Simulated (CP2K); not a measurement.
# Inner-shell spectrum of N-methylacetamide, part 2 of 2

Wanted: line positions and strengths at the O K edge of N-methylacetamide.

CP2K 2026.2; core excitations of N-methylacetamide by linear-response TDDFT with core-valence separation.

So far. Step 2 (Relaxing the start structure): The optimisation converged. Bond lengths (Å): C1–N2 1.455, N2–C3 1.372, C3–C4 1.519, C3–O5 1.236, C–H 1.096 to 1.101, N–H 1.013. Step 4 (GW2X correction, O K edge): Against PBEh(45%) in aug-cc-pVDZ, the leading line moves by +4.69 eV, to 532.22 eV.

## 5. Another functional, O K edge

Level of this step: core excitations by linear-response TDDFT with core-valence separation, all-electron GAPW, BHandHLYP (CP2K).

Changed: functional from PBEh(45%) to BHandHLYP.

File run.inp:

```
&GLOBAL
  PROJECT mol
  RUN_TYPE ENERGY
  PRINT_LEVEL LOW
  PREFERRED_DIAG_LIBRARY SCALAPACK
&END GLOBAL
&FORCE_EVAL
  &DFT
    BASIS_SET_FILE_NAME EMSL_BASIS_SETS
    POTENTIAL_FILE_NAME POTENTIAL
    AUTO_BASIS RI_XAS MEDIUM
    CHARGE 0
    &MGRID
      CUTOFF 300
      REL_CUTOFF 50
      NGRIDS 5
    &END MGRID
    &QS
      METHOD GAPW
    &END QS
    &POISSON
      PERIODIC NONE
      PSOLVER WAVELET
    &END POISSON
    &SCF
      SCF_GUESS ATOMIC
      EPS_SCF 1.0E-07
      MAX_SCF 60
    &END SCF
    &XC
      &XC_FUNCTIONAL
        &HYB_GGA_XC_BHANDHLYP
        &END HYB_GGA_XC_BHANDHLYP
      &END XC_FUNCTIONAL
      &HF
        FRACTION 0.5
        &MEMORY
          MAX_MEMORY 3600
        &END MEMORY
      &END HF
    &END XC
    &XAS_TDP
      &DONOR_STATES
        DEFINE_EXCITED BY_INDEX
        ATOM_LIST 5
        STATE_TYPES 1s
        N_SEARCH 5
        LOCALIZE
      &END DONOR_STATES
      TAMM_DANCOFF T
      N_EXCITED 30
      GRID O 150 200
      &KERNEL
        RI_REGION 3
        &XC_FUNCTIONAL
          &HYB_GGA_XC_BHANDHLYP
          &END HYB_GGA_XC_BHANDHLYP
        &END XC_FUNCTIONAL
        &EXACT_EXCHANGE
          FRACTION 0.5
        &END EXACT_EXCHANGE
      &END KERNEL
    &END XAS_TDP
    &LOCALIZE
    &END LOCALIZE
  &END DFT
  &SUBSYS
    &CELL
      ABC 14 14 14
      PERIODIC NONE
    &END CELL
    &TOPOLOGY
      &CENTER_COORDINATES
      &END CENTER_COORDINATES
    &END TOPOLOGY
    &COORD
      C     1.899389    0.053078    0.190531
      N     0.536249   -0.388949   -0.062597
      C    -0.523877    0.479541   -0.000900
      C    -1.896428   -0.142018   -0.196906
      O    -0.365353    1.687635    0.208398
      H     2.054539    1.028217   -0.286119
      H     2.101861    0.166738    1.266480
      H     2.600903   -0.675501   -0.231548
      H     0.354085   -1.378075   -0.184849
      H    -2.429274   -0.132887    0.763720
      H    -1.862438   -1.174357   -0.569115
      H    -2.469654    0.476578   -0.897095
    &END COORD
    &KIND C
      BASIS_SET aug-cc-pVDZ
      POTENTIAL ALL
    &END KIND
    &KIND N
      BASIS_SET aug-cc-pVDZ
      POTENTIAL ALL
    &END KIND
    &KIND O
      BASIS_SET aug-cc-pVDZ
      POTENTIAL ALL
    &END KIND
    &KIND H
      BASIS_SET aug-cc-pVDZ
      POTENTIAL ALL
    &END KIND
  &END SUBSYS
&END FORCE_EVAL
```

On the command line:

```bash
$ OMP_NUM_THREADS=2 cp2k.psmp -i run.inp -o run.out
```

Numbers of over 12 decimals in the logs are rounded to 6 here.

Output:

```text
 [... SCF ...]
 Total energy:                                              -248.407667
 [...]
  # Start of calculations for donor state of type 1s for atom   5 of kind O
    The following localized MO(s) have been associated with the donor state(s)
    based on the overlap with the components of a minimal STO basis:
                                             Spin   MO index     overlap(sum)
                                                1          1          0.99577
    The next best overlap for spin 1 is 0.00000 for MO with index    1
    Mulliken population analysis retricted to the associated MO(s) yields:
                                                  Spin  MO index     charge
                                                     1         1      0.996
    Calculations done:
    First singlet XAS excitation energy (eV):                530.140602
  !===========================================================================!
  !     End of TDDFPT driven X-rays absorption spectroscopy calculations      !
  !===========================================================================!
 ENERGY| Total FORCE_EVAL ( QS ) energy [hartree]           -248.407667
```

Elapsed: 70 s, on 2 threads of Arm Neoverse V2, shared host; peak memory 2 GiB.

Against PBEh(45%) in aug-cc-pVDZ, the leading line moves by +2.61 eV, to 530.14 eV; the strength of O5's goes from 0.0364 to 0.0384. The next line of O5 over the strength cut lies 3.67 eV higher, against 5.77.

## 6. Another basis, O K edge

Changed: basis from aug-cc-pVDZ to aug-pc-1.

File run.inp:

```
&GLOBAL
  PROJECT mol
  RUN_TYPE ENERGY
  PRINT_LEVEL LOW
  PREFERRED_DIAG_LIBRARY SCALAPACK
&END GLOBAL
&FORCE_EVAL
  &DFT
    BASIS_SET_FILE_NAME EMSL_BASIS_SETS
    POTENTIAL_FILE_NAME POTENTIAL
    AUTO_BASIS RI_XAS MEDIUM
    CHARGE 0
    &MGRID
      CUTOFF 300
      REL_CUTOFF 50
      NGRIDS 5
    &END MGRID
    &QS
      METHOD GAPW
    &END QS
    &POISSON
      PERIODIC NONE
      PSOLVER WAVELET
    &END POISSON
    &SCF
      SCF_GUESS ATOMIC
      EPS_SCF 1.0E-07
      MAX_SCF 60
    &END SCF
    &XC
      &XC_FUNCTIONAL
        &HYB_GGA_XC_PBEH
          _BETA 0.45
        &END HYB_GGA_XC_PBEH
      &END XC_FUNCTIONAL
      &HF
        FRACTION 0.45
        &MEMORY
          MAX_MEMORY 3600
        &END MEMORY
      &END HF
    &END XC
    &XAS_TDP
      &DONOR_STATES
        DEFINE_EXCITED BY_INDEX
        ATOM_LIST 5
        STATE_TYPES 1s
        N_SEARCH 5
        LOCALIZE
      &END DONOR_STATES
      TAMM_DANCOFF T
      N_EXCITED 30
      GRID O 150 200
      &KERNEL
        RI_REGION 3
        &XC_FUNCTIONAL
          &HYB_GGA_XC_PBEH
            _BETA 0.45
          &END HYB_GGA_XC_PBEH
        &END XC_FUNCTIONAL
        &EXACT_EXCHANGE
          FRACTION 0.45
        &END EXACT_EXCHANGE
      &END KERNEL
    &END XAS_TDP
    &LOCALIZE
    &END LOCALIZE
  &END DFT
  &SUBSYS
    &CELL
      ABC 14 14 14
      PERIODIC NONE
    &END CELL
    &TOPOLOGY
      &CENTER_COORDINATES
      &END CENTER_COORDINATES
    &END TOPOLOGY
    &COORD
      C     1.899389    0.053078    0.190531
      N     0.536249   -0.388949   -0.062597
      C    -0.523877    0.479541   -0.000900
      C    -1.896428   -0.142018   -0.196906
      O    -0.365353    1.687635    0.208398
      H     2.054539    1.028217   -0.286119
      H     2.101861    0.166738    1.266480
      H     2.600903   -0.675501   -0.231548
      H     0.354085   -1.378075   -0.184849
      H    -2.429274   -0.132887    0.763720
      H    -1.862438   -1.174357   -0.569115
      H    -2.469654    0.476578   -0.897095
    &END COORD
    &KIND C
      BASIS_SET aug-pc-1
      POTENTIAL ALL
    &END KIND
    &KIND N
      BASIS_SET aug-pc-1
      POTENTIAL ALL
    &END KIND
    &KIND O
      BASIS_SET aug-pc-1
      POTENTIAL ALL
    &END KIND
    &KIND H
      BASIS_SET aug-pc-1
      POTENTIAL ALL
    &END KIND
  &END SUBSYS
&END FORCE_EVAL
```

Output:

```text
 [... SCF ...]
 Total energy:                                              -248.222937
 [...]
  # Start of calculations for donor state of type 1s for atom   5 of kind O
    The following localized MO(s) have been associated with the donor state(s)
    based on the overlap with the components of a minimal STO basis:
                                             Spin   MO index     overlap(sum)
                                                1          1          0.99478
    The next best overlap for spin 1 is 0.00000 for MO with index    1
    Mulliken population analysis retricted to the associated MO(s) yields:
                                                  Spin  MO index     charge
                                                     1         1      0.995
    Calculations done:
    First singlet XAS excitation energy (eV):                526.972576
  !===========================================================================!
  !     End of TDDFPT driven X-rays absorption spectroscopy calculations      !
  !===========================================================================!
 ENERGY| Total FORCE_EVAL ( QS ) energy [hartree]           -248.222937
```

Wall time 70 s (2 threads); peak memory 2 GiB.

Against PBEh(45%) in aug-cc-pVDZ, the leading line moves by -0.56 eV, to 526.97 eV. The next line of O5 over the strength cut lies 5.13 eV higher, against 5.77.

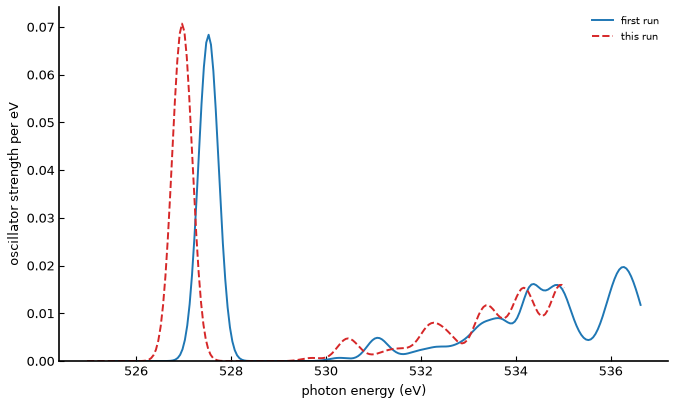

This run beside the first.

## 7. The O K edge level by level

```
           level  exact exchange (%)  O5 (eV)
       PBEh(45%)                  45   527.53
       BHandHLYP                  50   530.14
PBEh(45%) + GW2X                  45   532.22
```

Leading lines.

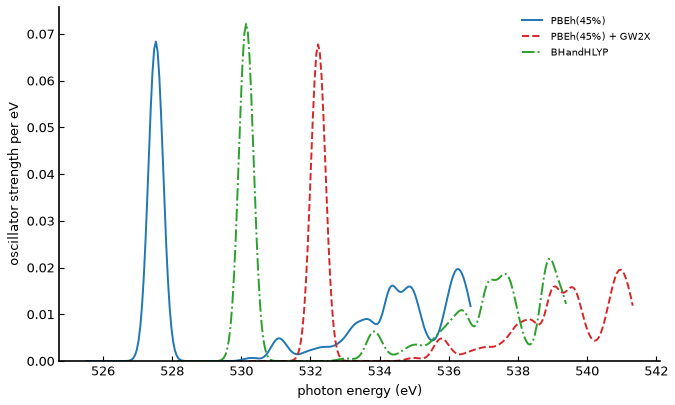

The spectrum at each level.

## 8. What came out

- O 1s ionisation energy, PBEh(45%) + GW2X: O5 536.59 eV
- O K edge, leading lines, PBEh(45%) + GW2X: O5 532.22 eV

In words: At the O K edge the leading line of O5 moves from 527.5 eV (PBEh(45%)) to 530.1 eV (BHandHLYP); with GW2X it lies at 532.2 eV (PBEh(45%)). Lines are vertical, at one geometry, with no vibrational structure. GW2X ionisation energies and lines can be off by 1 to 2 eV either way, and a good line position may hide errors that cancel. These values hold no scalar relativity, about 0.4 eV for O 1s. Rydberg lines, and the discretised continuum above threshold, depend on the basis and the box.

[Banner, clock and machine lines of the logs are left out without a mark of their own.]

[Logs are printed without paths, hosts, clocks, repeated set-up lines and the standing remarks that a program may print on its own settings, such as how far it seeks lower states.]

[Hosts, paths, dates, database ids (printed as entryN), source tags and the programs' standing remarks are cut or masked in the printed files.]
